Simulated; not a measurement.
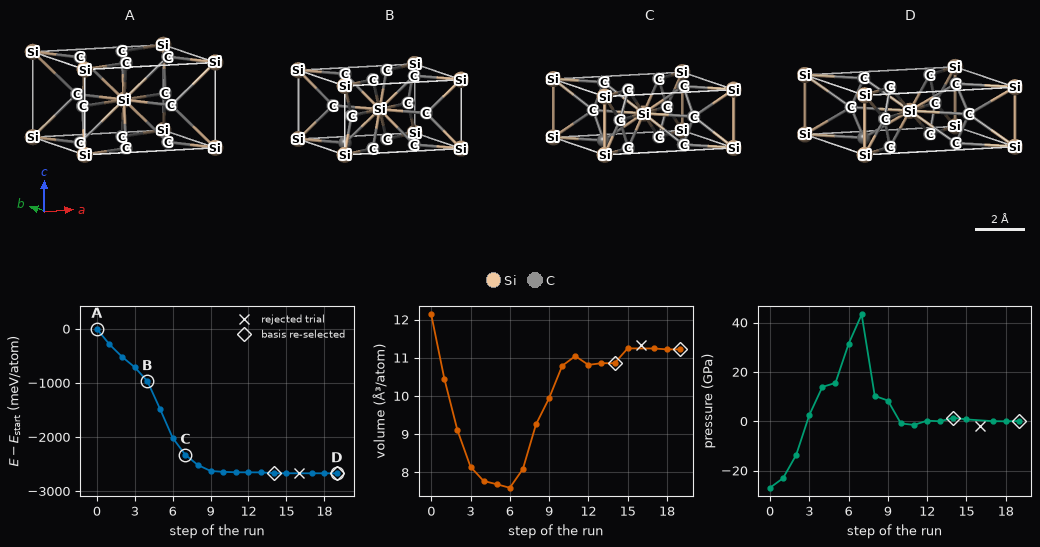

Frames of a relaxation of solid SiC$_{4}$ (a generated structure, set up in I4/m) (coarse preliminary run), marked on the history of the run. Style: ball-and-stick. Shown: the conventional cell (2 times the calculation's cell), slightly off an axis. Lengths and directions refer to the drawn axes.

These are results of DFT PBE, scalar-relativistic, plane waves, PAW, not measurements.

Input
```yaml
crystal:
  lattice:
    - [-2.91433059, 2.91433059, 1.78598839]
    - [2.91433059, -2.91433059, 1.78598839]
    - [2.91433059, 2.91433059, -1.78598839]
  atoms:
    - { symbol: Si, position: [0.0, 0.0, 0.0] }
    - { symbol: C, position: [0.60154496, 0.79538827, 0.39693323] }
    - { symbol: C, position: [0.79538827, 0.39845504, 0.19384331] }
    - { symbol: C, position: [0.20461173, 0.60154496, 0.80615669] }
    - { symbol: C, position: [0.39845504, 0.20461173, 0.60306677] }
basis:
  ecutwfc: 420
kpoints:
  mp_grid: { grid: [6, 6, 6] }
hamiltonian:
  xc: pbe
scf:
  occupations: { method: gaussian, width: 0.1 }
  lower_state_search: "off"
output:
  forces: true
  stress: true
  eigenvalues: true
relax:
  adjacent_minimum: "off"
  f_tol: 0.04
  max_steps: 70
  cell: { stress_tol: 0.4 }
```

Launched with:
```bash
dft run input.yaml --threads 1 --pin off --max-ram 2560MiB --backend cpu --events-out ev --progress --plain --runs-dir out
```

> Describe the path.

The largest moves relative to the cell, 0.94 Å, are those of C2, C3, C4 and C5. C3 goes along [−3 2 0]. Si stays in place. The drawn cell changes as follows: a = b 5.829 → 6.711 Å (+15.1 %), c 3.572 → 2.492 Å (−30.2 %); the volume changes by −7.5 %. Among the contacts that change: C2–C5 2.543 → 1.375 Å, Si1–Si1 3.572 → 2.492 Å, Si1–C2 2.550 → 2.426 Å, Si1–C2 (another image) 2.611 → 2.664 Å. New near contacts form, among them: C2–C5 (2.54 → 1.38 Å), C3–C4 (2.54 → 1.38 Å). The space group (tolerance 0.01 Å) goes from I4/m (No. 87) to I4/mmm (No. 139). Over 16 accepted moves (19 points after the start) the energy falls by 2670 meV per atom. The largest force component goes from 0.55 to 0.0043 eV/Å. The pressure goes from −26.95 to 0.11 GPa. The line search rejected the trial step at point 16 of the run, counted from 0. The SCF was repeated twice at an unchanged geometry on a basis and grid sized afresh for the cell, which shifted the energy by 15.3 meV per atom at most. Energy changes below include the shifts from bases selected anew. From step 0 to 4: C atoms move most (0.40 Å), volume −35.9 %, energy −967 meV per atom. From step 4 to 7: C atoms move most (0.33 Å), volume +4.0 %, energy −1361 meV per atom. From step 7 to 19: C atoms move most (0.09 Å), volume +38.7 %, energy −342 meV per atom.

```
step  E − E(0), meV/atom  largest force component, eV/Å  pressure, GPa  volume, Å³/atom                      note
   0                0.00                         0.5482         -26.95           12.135                          
   1             -287.34                         0.7584         -23.05           10.453                          
   2             -517.09                         1.0049         -13.65            9.105                          
   3             -709.20                         1.1459           2.49            8.147                          
   4             -967.35                         2.2194          13.91            7.776                          
   5            -1479.39                         3.8180          15.54            7.691                          
   6            -2013.30                         2.6962          31.31            7.597                          
   7            -2328.30                         1.0734          43.30            8.089                          
   8            -2516.99                         0.5094          10.30            9.257                          
   9            -2625.99                         0.5007           8.40            9.943                          
  10            -2642.77                         0.4914          -0.88           10.790                          
  11            -2650.57                         0.1832          -1.48           11.046                          
  12            -2652.04                         0.1224           0.24           10.815                          
  13            -2652.65                         0.0065           0.00           10.859                          
  14            -2667.95                         0.0167           1.40           10.859  same geometry, new basis
  15            -2668.59                         0.1651           0.75           11.246                          
  16            -2668.03                         0.1919          -2.11           11.328                  rejected
  17            -2669.29                         0.0428           0.05           11.244                          
  18            -2669.39                         0.0034          -0.02           11.221                          
  19            -2670.46                         0.0043           0.11           11.221  same geometry, new basis
```

Limits of the set-up: without a dispersion correction the spacing of layers or molecules that only dispersion holds together is unreliable.

Cost: the PBE cell relaxation behind this (5 atoms in its input) needed 58 s of wall time on one thread of Arm Neoverse V1, with a peak memory of 0.33 GiB. The host was shared with other jobs. The program was a development build.
